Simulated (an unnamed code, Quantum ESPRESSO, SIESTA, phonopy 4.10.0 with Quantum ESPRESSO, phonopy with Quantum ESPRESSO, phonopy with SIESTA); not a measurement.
**NaBeBr3 (Pm-3m): what a setting does to phonons from forces**

Aim: how the phonons of NaBeBr3 (Pm-3m) from displaced cells move with one setting.

Program: Quantum ESPRESSO 7.5. Level of theory: DFT LDA, plane waves, GBRV ultrasoft pseudopotentials (first level). Results are calculated unless marked as measured.

The structure was built from a prototype and need not be the compound's stable phase.

## (1) Starting point

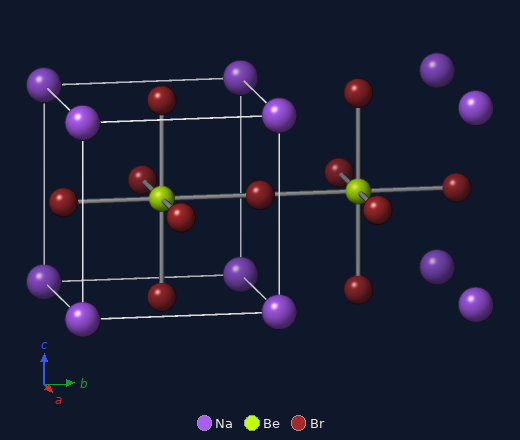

Start, viewed slightly off an axis; sodium purple, beryllium green, bromine red. 1×2×1 cells are drawn. Some periodic images of atoms are drawn too.

## (2) A probe with smearing

A cheap run with smearing and empty bands tells whether the crystal has a gap, which sets the smearing width and the k meshes later on.

This step: DFT LDA, scalar-relativistic, plane waves, PAW; PAW set soft_1 (unnamed code).

Input file input.yaml:

```yaml
crystal:
  lattice:
    - [4.7236, 0.0, 0.0]
    - [0.0, 4.7236, 0.0]
    - [0.0, 0.0, 4.7236]
  atoms:
    - { symbol: Na, position: [0.0, 0.0, 0.0] }
    - { symbol: Be, position: [0.5, 0.5, 0.5] }
    - { symbol: Br, position: [0.5, 0.5, 0.0] }
    - { symbol: Br, position: [0.5, 0.0, 0.5] }
    - { symbol: Br, position: [0.0, 0.5, 0.5] }
kpoints:
  mp_grid: { grid: [4, 4, 4] }
hamiltonian:
  xc: lda
  pseudopotentials: { kind: paw, paw: { folder: soft_1 }, xc_functional: pbe }
scf:
  occupations: { method: gaussian, width: 0.1 }
output:
  forces: true
  stress: true
  eigenvalues: true
```

Command:

```sh
dft run input.yaml --threads 4 --pin off --max-ram 9216MiB --backend cpu --events-out ev --progress --plain --runs-dir out
```

Numbers of over 12 decimals in the logs are rounded to 6 here.

The log of the run:

```text
Engine: dft, x86_64-unknown-linux-gnu
Pseudopotentials: kind: paw
Pseudopotential: Na, paw, valence charge 9, recommended cutoff 420 eV (normal), soft_1/Na.paw
Pseudopotential: Be, paw, valence charge 2, recommended cutoff 420 eV (normal), soft_1/Be.paw
Pseudopotential: Br, paw, valence charge 7, recommended cutoff 420 eV (normal), soft_1/Br.paw
Functional definition: SPW92
  exchange = slater_x
  correlation = pw_c
Crystal: 5 atoms, lattice volume = 105.395 Å³
Basis set: ecut = 420 eV, 2103 PW (Γ)
Bands: 21, of which v1, the nominal top of the filled ones, is band 16 counted from 1 (15 counted from 0)
Symmetry: 48 space group operations
Space group: Pm-3m (ITA 221), of the structure as read, at distance tolerance 4.7e-5 Å
k-points: 10 of 64
Non-local potential: Na, projectors of the file, l = 0: 3, l = 1: 2, l = 2: 1
Non-local potential: Be, projectors of the file, l = 0: 2, l = 1: 2, l = 2: 1
[...]
--- Forces (eV/Å), atoms counted from 1 ---
  atom   1  Na    -0.00000000     0.00000000     0.00000000
  atom   2  Be     0.00000000     0.00000000     0.00000000
  atom   3  Br     0.00000000    -0.00000000    -0.00000000
  atom   4  Br    -0.00000000    -0.00000000    -0.00000000
  atom   5  Br     0.00000000    -0.00000000     0.00000000
  max |Σ_I F_I| component: 2.99e-30 eV/Å
--- Stress (GPa, compression-positive) ---
        2.826298       0.000000       0.000000
       -0.000000       2.826298      -0.000000
        0.000000       0.000000       2.826298
  P = ⅓ Tr σ = 2.8263 GPa (28.263 kbar)
--- Band table (eV; the first three rows and the last of 10) ---
  k-point 0: bands = [... 12 lower, 3.2131, 3.6826, 3.6826, 3.6826, 5.5829, 7.8446, 10.9294, 10.9294, ... 1 higher]
  k-point 1: bands = [... 12 lower, 2.8318, 2.9376, 3.5410, 3.5410, 6.4707, 9.0060, 10.9507, 11.5428, ... 1 higher]
  k-point 2: bands = [... 12 lower, 2.3302, 2.6937, 3.5237, 3.5237, 8.7447, 8.7665, 10.3220, 11.5557, ... 1 higher]
  k-point 9: bands = [... 12 lower, 3.4974, 4.6507, 4.6507, 4.6507, 7.6601, 8.4301, 8.4301, 8.4301, ... 1 higher]
[key lines of the parts left out:]
SCF converged after 7 iterations
Free energy (F): -9640.856055 eV
Fermi energy:    5.124498 eV
```

It took 0.73 s on 4 threads of Intel Xeon at 2.60GHz (Ice Lake), shared host; peak memory 0.38 GiB; 2.1 s of CPU time.

Worked out from the results:

| Property | Result |
| --- | --- |
| pressure | 2.826 GPa |
| gap on the k-mesh | 0.9323 eV |
| volume per atom | 21.08 Å³ |

A gap of 0.93 eV opens on this mesh, so the crystal is taken as an insulator; the start stands at 2.8 GPa.

## (3) Relaxing the cell, Quantum ESPRESSO LDA

A level has its own equilibrium cell, which is sought here; levels that aren't relaxed below take the first one's cell. Plane waves with GBRV ultrasoft potentials: the basis doesn't move with the atoms and converges with the cutoff.

This step: DFT LDA, plane waves, GBRV ultrasoft pseudopotentials (Quantum ESPRESSO 7.5).

Input file relax.py:

```python
import os
import numpy as np
from ase.io import read, write
from ase.calculators.espresso import Espresso, EspressoProfile
from ase.constraints import FixSymmetry
from ase.optimize import BFGS
from ase.filters import FrechetCellFilter

def calculator(label):
    return Espresso(profile=EspressoProfile(command='mpirun -n 4 pw.x -nk 4', pseudo_dir=os.path.abspath('pseudo')), directory=label,
                    pseudopotentials={'Na': 'Na.upf', 'Be': 'Be.upf', 'Br': 'Br.upf'}, kpts=(6, 6, 6),
                    input_data=dict(ecutwfc=61.0, ecutrho=366.0, occupations='smearing', smearing='gaussian', degauss=0.002, conv_thr=1e-10,
                                    mixing_beta=0.7, electron_maxstep=200, tprnfor=True, tstress=True))

atoms = read('POSCAR')
atoms.set_constraint(FixSymmetry(atoms, symprec=1e-3))
atoms.calc = calculator('relax')
opt = BFGS(FrechetCellFilter(atoms), trajectory='relax.traj')
if not opt.run(fmax=0.002, steps=80):
    raise RuntimeError('relaxation not converged')
print('cell', atoms.cell.cellpar().round(4), 'volume per atom', round(atoms.get_volume() / len(atoms), 4))
```

Input file POSCAR:

```
Na Be Br
 1.0000000000000000
     4.7236000000000002    0.0000000000000000    0.0000000000000000
     0.0000000000000000    4.7236000000000002    0.0000000000000000
     0.0000000000000000    0.0000000000000000    4.7236000000000002
 Na  Be  Br 
   1   1   3
Direct
  0.0000000000000000  0.0000000000000000  0.0000000000000000
  0.5000000000000000  0.5000000000000000  0.5000000000000000
  0.5000000000000000  0.5000000000000000  0.0000000000000000
  0.5000000000000000  0.0000000000000000  0.5000000000000000
  0.0000000000000000  0.5000000000000000  0.5000000000000000
```

Command:

```sh
python relax.py
```

The log of the run:

```text
[clock times left out]
Step          Energy          fmax
BFGS:    0    -3580.026038        0.378174
BFGS:    1    -3580.032010        0.356160
BFGS:    2    -3580.081687        0.022652
BFGS:    3    -3580.081945        0.001479
cell [ 4.8178  4.8178  4.8178 90.     90.     90.    ] volume per atom 22.3656
```

Hardware: 4 MPI ranks.

Step by step:

| step | energy less that of the first step (eV) | volume (Å³) |
| --- | --- | --- |
| 1 | 0.0000 | 105.39 |
| 2 | -0.0060 | 105.74 |
| 3 | -0.0556 | 111.43 |
| 4 | -0.0559 | 111.83 |

| conventional cell, symmetrised | before | after | change |
| --- | --- | --- | --- |
| a (Å) | 4.724 | 4.818 | +2.0 % |
| b (Å) | 4.724 | 4.818 | +2.0 % |
| c (Å) | 4.724 | 4.818 | +2.0 % |
| volume (Å³/atom) | 21.08 | 22.37 | +6.1 % |

Final coordinates:

```
Na Be Br
1.0
     4.81781    0.00000    0.00000
     0.00000    4.81781    0.00000
     0.00000    0.00000    4.81781
Na Be Br
1 1 3
Direct
  0.00000 0.00000 0.00000
  0.50000 0.50000 0.50000
  0.50000 0.50000 0.00000
  0.50000 0.00000 0.50000
  0.00000 0.50000 0.50000
```

Numbers from this step:

* volume per atom: 22.37 Å³

The cutoff is raised for this step, since the stress converges more slowly than the forces and a low one would shrink the cell.

## (4) Forces on displaced atoms, Quantum ESPRESSO LDA (own cell)

At the zone centre all cells move alike, so single atoms of the unit cell are moved, by 0.02 Å along the few directions that symmetry leaves unlike. A plane-wave run of another program serves as the yardstick of the series.

Input file forces.py:

```python
import os
import numpy as np
from ase.io import read, write
from ase.calculators.espresso import Espresso, EspressoProfile
from glob import glob

def calculator(label):
    return Espresso(profile=EspressoProfile(command='mpirun -n 4 pw.x -nk 4', pseudo_dir=os.path.abspath('pseudo')), directory=label,
                    pseudopotentials={'Na': 'Na.upf', 'Be': 'Be.upf', 'Br': 'Br.upf'}, kpts=(6, 6, 6),
                    input_data=dict(ecutwfc=45.0, ecutrho=270.0, occupations='smearing', smearing='gaussian', degauss=0.002, conv_thr=1e-10,
                                    mixing_beta=0.7, electron_maxstep=200, tprnfor=True, tstress=False))

forces = []
for name in sorted(glob('POSCAR-*')):
    atoms = read(name, format='vasp')
    atoms.calc = calculator(name.replace('POSCAR', 'disp'))
    forces.append(atoms.get_forces())
    print(name, 'energy', round(atoms.get_potential_energy(), 6), 'eV  largest force', round(float(abs(forces[-1]).max()), 5), 'eV/A', flush=True)
np.save('forces.npy', np.array(forces))
```

Input file POSCAR:

```
Na Be Br
 1.0000000000000000
     4.8178136000000009    0.0000000000000000    0.0000000000000000
     0.0000000000000000    4.8178136000000009    0.0000000000000000
     0.0000000000000000    0.0000000000000000    4.8178136000000009
 Na  Be  Br 
   1   1   3
Direct
  0.0000000000000000  0.0000000000000000  0.0000000000000000
  0.5000000000000000  0.5000000000000000  0.5000000000000000
  0.5000000000000000  0.5000000000000000  0.0000000000000000
  0.5000000000000000  0.0000000000000000  0.5000000000000000
  0.0000000000000000  0.5000000000000000  0.5000000000000000
```

Input file displace.py:

```python
import phonopy
from phonopy.interface.calculator import read_crystal_structure, write_supercells_with_displacements

cell, info = read_crystal_structure('POSCAR', interface_mode='vasp')
ph = phonopy.Phonopy(cell, supercell_matrix=[1, 1, 1], primitive_matrix='P')
ph.generate_displacements(distance=0.02)
write_supercells_with_displacements('vasp', ph.supercell, ph.supercells_with_displacements)
ph.save('phonopy_disp.yaml')
print(len(ph.supercells_with_displacements), 'displaced supercells of', len(ph.supercell), 'atoms')
```

Command:

```sh
python displace.py
python forces.py
```

The log of the run:

```text
POSCAR-001 energy -3580.07854 eV  largest force 0.00427 eV/A
POSCAR-002 energy -3580.078987 eV  largest force 0.04458 eV/A
POSCAR-003 energy -3580.078091 eV  largest force 0.04116 eV/A
```

Hardware: 4 MPI ranks.

The largest force components lie between 0.0043 and 0.045 eV/Å; forces this small want a tight SCF. The forces are taken at 45 Ry, well under the cutoff of the relaxation, so they carry a larger basis error.

## (5) Force constants by phonopy, Quantum ESPRESSO LDA (own cell)

Forces over shifts give the constants, symmetry fills in the rest, and the drift of the forces is removed so that the acoustic modes vanish at Γ.

Input file phonons.py:

```python
import numpy as np
import phonopy

ph = phonopy.load('phonopy_disp.yaml', produce_fc=False, is_nac=False)
f = np.load('forces.npy')
ph.forces = f - f.mean(axis=1, keepdims=True)
ph.produce_force_constants()
ph.symmetrize_force_constants()
ph.run_qpoints([[0, 0, 0]])
print('THz', np.round(ph.qpoints.frequencies[0], 3))
ph.set_irreps([0, 0, 0], degeneracy_tolerance=0.05)
ph.show_irreps()
```

Command:

```sh
python phonons.py
```

The log of the run:

```text
THz [-7.953 -7.953 -7.953 -1.579 -1.579 -1.579 -0.    -0.     0.     1.023
  1.023  1.023  3.999  3.999  3.999]

-------------------------------
  Irreducible representations
-------------------------------
q-point: [0. 0. 0.]
Point group: m-3m
Point group at q-point: m-3m

Original rotation matrices:

     1         2         3         4         5         6
 --------  --------  --------  --------  --------  --------
  1  0  0  -1  0  0   0 -1  0   0  1  0  -1  0  0   1  0  0
  0  1  0   0 -1  0   1  0  0  -1  0  0   0 -1  0   0  1  0
  0  0  1   0  0 -1   0  0  1   0  0 -1   0  0  1   0  0 -1

     7         8         9        10        11        12
 --------  --------  --------  --------  --------  --------
  0  1  0   0 -1  0   1  0  0  -1  0  0   0 -1  0   0  1  0
 -1  0  0   1  0  0   0 -1  0   0  1  0  -1  0  0   1  0  0
  0  0  1   0  0 -1   0  0 -1   0  0  1   0  0 -1   0  0  1

    13        14        15        16        17        18
 --------  --------  --------  --------  --------  --------
 -1  0  0   1  0  0   0  1  0   0 -1  0   0  0  1   0  0 -1
  0  1  0   0 -1  0   1  0  0  -1  0  0   1  0  0  -1  0  0
  0  0 -1   0  0  1   0  0 -1   0  0  1   0  1  0   0 -1  0

    19        20        21        22        23        24
 --------  --------  --------  --------  --------  --------
  0  0  1   0  0 -1   0  0  1   0  0 -1   0  0  1   0  0 -1
  0 -1  0   0  1  0  -1  0  0   1  0  0   0  1  0   0 -1  0
  1  0  0  -1  0  0   0 -1  0   0  1  0  -1  0  0   1  0  0

    25        26        27        28        29        30
 --------  --------  --------  --------  --------  --------
  0  0 -1   0  0  1   0  0 -1   0  0  1   0  0 -1   0  0  1
  1  0  0  -1  0  0   0 -1  0   0  1  0  -1  0  0   1  0  0
  0 -1  0   0  1  0  -1  0  0   1  0  0   0  1  0   0 -1  0

    31        32        33        34        35        36
 --------  --------  --------  --------  --------  --------
  0  0 -1   0  0  1   0  1  0   0 -1  0   1  0  0  -1  0  0
[...]
37        38        39        40        41        42
 --------  --------  --------  --------  --------  --------
[...]
43        44        45        46        47        48
 --------  --------  --------  --------  --------  --------
[...]
Transformation matrix:

 1.000  0.000  0.000
 0.000  1.000  0.000
 0.000  0.000  1.000

Rotation matrices after transformation matrix:

     E         i        C4        S4       C4^2       sgh
 --------  --------  --------  --------  --------  --------
[...]
C4        S4       C4^2       sgh       C2        sgd
 --------  --------  --------  --------  --------  --------
[...]
C4^2       sgh       C2        sgd       C3        S6
 --------  --------  --------  --------  --------  --------
[...]
C2        sgd       C3        S6        C4        S4
 --------  --------  --------  --------  --------  --------
[...]
C3        S6        C2        sgd       C3        S6
 --------  --------  --------  --------  --------  --------
[...]
C4        S4        C3        S6        C4        S4
 --------  --------  --------  --------  --------  --------
[...]
0  1  0   0 -1  0   0  0  1   0  0 -1   0  0  1   0  0 -1
  1  0  0  -1  0  0   1  0  0  -1  0  0   0 -1  0   0  1  0

    C3        S6        C2        sgd       C3        S6
 --------  --------  --------  --------  --------  --------
  0 -1  0   0  1  0  -1  0  0   1  0  0   0 -1  0   0  1  0
  0  0  1   0  0 -1   0  0  1   0  0 -1   0  0 -1   0  0  1
 -1  0  0   1  0  0   0  1  0   0 -1  0   1  0  0  -1  0  0

    C2        sgd       C3        S6        C4        S4
 --------  --------  --------  --------  --------  --------
 -1  0  0   1  0  0   0  1  0   0 -1  0   1  0  0  -1  0  0
  0  0 -1   0  0  1   0  0 -1   0  0  1   0  0 -1   0  0  1
  0 -1  0   0  1  0  -1  0  0   1  0  0   0  1  0   0 -1  0

Character table:

  1 (  -7.953): T1u
    ( 3,   0.0) ( 3, 180.0) ( 1,   0.0) ( 1, 180.0) ( 1, 180.0) ( 1,   0.0)
    ( 1,   0.0) ( 1, 180.0) ( 1, 180.0) ( 1,   0.0) ( 1, 180.0) ( 1,   0.0)
    ( 1, 180.0) ( 1,   0.0) ( 1, 180.0) ( 1,   0.0) ( 0,   0.0) ( 0,   0.0)
    ( 1, 180.0) ( 1,   0.0) ( 0,   0.0) ( 0,   0.0) ( 1,   0.0) ( 1, 180.0)
    ( 0,   0.0) ( 0,   0.0) ( 1, 180.0) ( 1,   0.0) ( 0,   0.0) ( 0,   0.0)
    ( 1,   0.0) ( 1, 180.0) ( 0,   0.0) ( 0,   0.0) ( 1,   0.0) ( 1, 180.0)
    ( 0,   0.0) ( 0,   0.0) ( 1, 180.0) ( 1,   0.0) ( 0,   0.0) ( 0,   0.0)
    ( 1, 180.0) ( 1,   0.0) ( 0,   0.0) ( 0,   0.0) ( 1,   0.0) ( 1, 180.0)

  4 (  -1.579): T1u
    ( 3,   0.0) ( 3, 180.0) ( 1,   0.0) ( 1, 180.0) ( 1, 180.0) ( 1,   0.0)
    ( 1,   0.0) ( 1, 180.0) ( 1, 180.0) ( 1,   0.0) ( 1, 180.0) ( 1,   0.0)
    ( 1, 180.0) ( 1,   0.0) ( 1, 180.0) ( 1,   0.0) ( 0,   0.0) ( 0,   0.0)
    ( 1, 180.0) ( 1,   0.0) ( 0,   0.0) ( 0,   0.0) ( 1,   0.0) ( 1, 180.0)
    ( 0,   0.0) ( 0,   0.0) ( 1, 180.0) ( 1,   0.0) ( 0,   0.0) ( 0,   0.0)
    ( 1,   0.0) ( 1, 180.0) ( 0,   0.0) ( 0,   0.0) ( 1,   0.0) ( 1, 180.0)
    ( 0,   0.0) ( 0,   0.0) ( 1, 180.0) ( 1,   0.0) ( 0,   0.0) ( 0,   0.0)
    ( 1, 180.0) ( 1,   0.0) ( 0,   0.0) ( 0,   0.0) ( 1,   0.0) ( 1, 180.0)

  7 (  -0.000): T1u
[...]
10 (   1.023): T2u
[...]
13 (   3.999): T1u
    ( 3,   0.0) ( 3, 180.0) ( 1,   0.0) ( 1, 180.0) ( 1, 180.0) ( 1,   0.0)
    ( 1,   0.0) ( 1, 180.0) ( 1, 180.0) ( 1,   0.0) ( 1, 180.0) ( 1,   0.0)
    ( 1, 180.0) ( 1,   0.0) ( 1, 180.0) ( 1,   0.0) ( 0,   0.0) ( 0,   0.0)
    ( 1, 180.0) ( 1,   0.0) ( 0,   0.0) ( 0,   0.0) ( 1,   0.0) ( 1, 180.0)
    ( 0,   0.0) ( 0,   0.0) ( 1, 180.0) ( 1,   0.0) ( 0,   0.0) ( 0,   0.0)
    ( 1,   0.0) ( 1, 180.0) ( 0,   0.0) ( 0,   0.0) ( 1,   0.0) ( 1, 180.0)
    ( 0,   0.0) ( 0,   0.0) ( 1, 180.0) ( 1,   0.0) ( 0,   0.0) ( 0,   0.0)
    ( 1, 180.0) ( 1,   0.0) ( 0,   0.0) ( 0,   0.0) ( 1,   0.0) ( 1, 180.0)
```

Worked out from the results:

- highest optical zone-centre mode (no LO-TO term): 133.4 cm⁻¹
- lowest optical zone-centre mode: -265.3 cm⁻¹

No LO-TO term; unit eigenvectors of the mass-weighted matrix. Modes at Γ, with each element's share of the kinetic energy (negative means imaginary):

| mode | frequency (cm⁻¹) | symmetry | Na % | Be % | Br % |
| --- | --- | --- | --- | --- | --- |
| 1 | -265.3 | T1u | 0 | 96 | 4 |
| 2 | -265.3 | T1u | 0 | 96 | 4 |
| 3 | -265.3 | T1u | 0 | 96 | 4 |
| 4 | -52.7 | T1u | 91 | 1 | 8 |
| 5 | -52.7 | T1u | 91 | 1 | 8 |
| 6 | -52.7 | T1u | 91 | 1 | 8 |
| 7 | 0.0 | T1u | 8 | 3 | 88 |
| 8 | 0.0 | T1u | 8 | 3 | 88 |
| 9 | 0.0 | T1u | 8 | 3 | 88 |
| 10 | 34.1 | T2u | 0 | 0 | 100 |
| 11 | 34.1 | T2u | 0 | 0 | 100 |
| 12 | 34.1 | T2u | 0 | 0 | 100 |
| 13 | 133.4 | T1u | 0 | 0 | 99 |
| 14 | 133.4 | T1u | 0 | 0 | 99 |
| 15 | 133.4 | T1u | 0 | 0 | 99 |

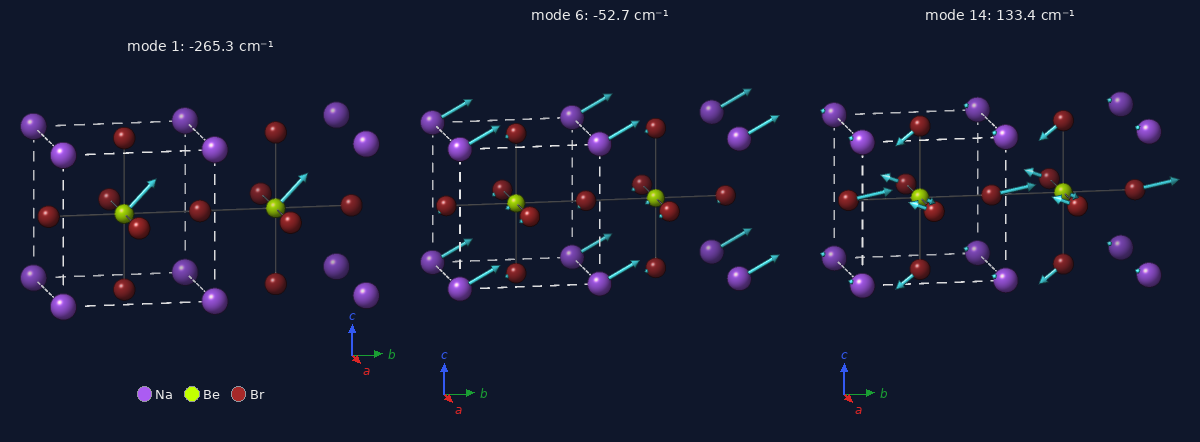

Displacement patterns of modes 1, 6 and 14 at Γ; arrows are exaggerated. 1×2×1 cells are drawn. Some periodic images of atoms are drawn too.

The lowest optical mode at Γ is imaginary, 265i cm⁻¹.

## (6) Displaced cells, basis TZP

Each added shell lets the density follow the moving atom better, at a higher cost. Strictly confined atomic orbitals (TZP) keep the basis small; forces then carry an error of the basis and a ripple from the real-space grid.

This step: DFT LDA, numerical atomic orbitals (TZP), PseudoDojo norm-conserving pseudopotentials converted to PSML (SIESTA 5.4.2).

Input file forces.py:

```python
import os
import numpy as np
from ase.io import read, write
from ase.units import Rydberg
from ase.calculators.siesta import Siesta
from ase.calculators.siesta.parameters import Species
from glob import glob

def calculator(label):
    return Siesta(label='siesta', directory=label, command='mpirun -n 4 siesta < PREFIX.fdf > PREFIX.out', xc='PW92', basis_set='TZP',
                  energy_shift=0.005 * Rydberg, mesh_cutoff=800 * Rydberg, spin='non-polarized', pseudo_path=os.path.abspath('pseudo'), symlink_pseudos=True,
                  species=[Species(symbol=e, basis_set='TZP', pseudopotential=e + '.psml') for e in ['Na', 'Be', 'Br']],
                  fdf_arguments={'kgrid.MonkhorstPack': ['6 0 0 0.0', '0 6 0 0.0', '0 0 6 0.0'], 'SCF.DM.Tolerance': 1e-6, 'MaxSCFIterations': 200, 'SCF.MustConverge': True,
                                 'ElectronicTemperature': '0.01 eV', 'SCF.Mixer.Weight': 0.2, 'SCF.Mixer.History': 8, 'Diag.ParallelOverK': True, 'PAO.Polarization.NonPerturbative': True,
                                 'Grid.CellSampling': ['0.5 0.5 0.0', '0.5 0.0 0.5', '0.0 0.5 0.5']})

forces = []
for name in sorted(glob('POSCAR-*')):
    atoms = read(name, format='vasp')
    atoms.calc = calculator(name.replace('POSCAR', 'disp'))
    forces.append(atoms.get_forces())
    print(name, 'energy', round(atoms.get_potential_energy(), 6), 'eV  largest force', round(float(abs(forces[-1]).max()), 5), 'eV/A', flush=True)
np.save('forces.npy', np.array(forces))
```

POSCAR is that of step 4.

displace.py is that of step 4.

Command:

```sh
python displace.py
python forces.py
```

The log of the run:

```text
POSCAR-001 energy -2908.917605 eV  largest force 0.00838 eV/A
POSCAR-002 energy -2908.917901 eV  largest force 0.03772 eV/A
POSCAR-003 energy -2908.917182 eV  largest force 0.0372 eV/A
```

Hardware: 4 MPI ranks.

The largest force components lie between 0.0084 and 0.038 eV/Å.

(Part 1 of 3 ends here.)

[Host names and launcher messages were left out of these logs when they were recorded.]

[Logs are printed without paths, hosts, clocks, repeated set-up lines and the standing remarks that a program may print on its own settings, such as how far it seeks lower states.]

[Hosts, paths, dates, database ids (printed as entryN), source tags and the programs' standing remarks are cut or masked in the printed files.]
